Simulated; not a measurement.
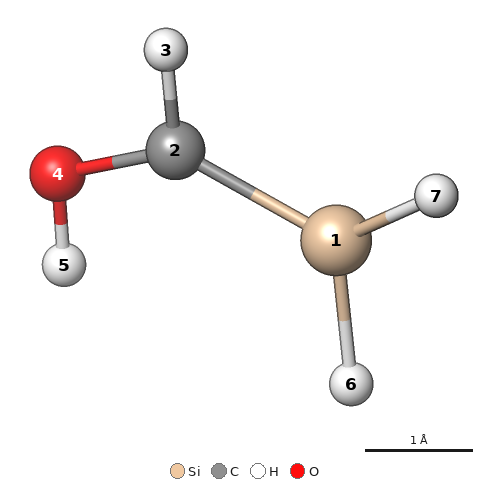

Numbered structure. The geometry was computed by an optimisation with PBE0-D4/def2-TZVP.

Which atoms are bonded, and how long are the bonds?

```tsv
bond	length (Å)
Si1–C2	1.734
Si1–H6	1.480
Si1–H7	1.473
C2–H3	1.088
C2–O4	1.353
O4–H5	0.962
```

The PBE0-D4/def2-TZVP relaxation behind this (7 atoms in its input) took 19 s (wall time) on 4 threads of Intel Xeon at 2.5 GHz. The host was shared with other jobs. The program was a development build.
